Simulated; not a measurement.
# Atoms in HfO₂

HfO₂ in the cubic space group Fm3̄m, with a = 5.002 Å. This is the relaxed structure, by LDA.

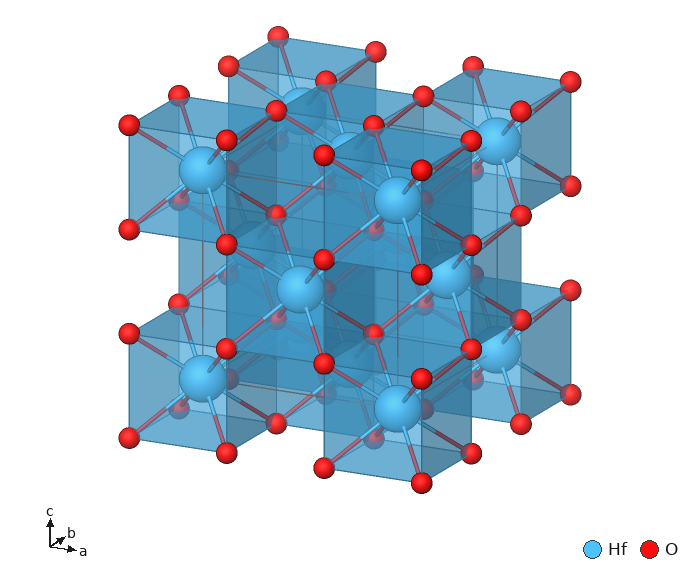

The Hf atoms sit inside the shaded polyhedra. Thin lines mark the conventional cell. Atoms beyond the cell are drawn where they complete the neighbours of those inside.

Around each Hf lie eight O, at the corners of a regular cube, 2.17 Å away. The HfO₈ cubes share edges with one another. Each O is bound to four Hf. Taken together, the bonds run through the whole crystal in three dimensions.

The conventional cell holds 4 formula units in 125.1 Å³, which makes a density of 11.17 g/cm³. This arrangement was built for the calculation; it isn't taken from a measured crystal.

Measured cost: 1.1 s on 8 threads of Intel Xeon at 2.70GHz, shared host (cell relaxation, LDA, HfO2, 3 atoms, k-mesh 8×8×8, cutoff 420 eV).
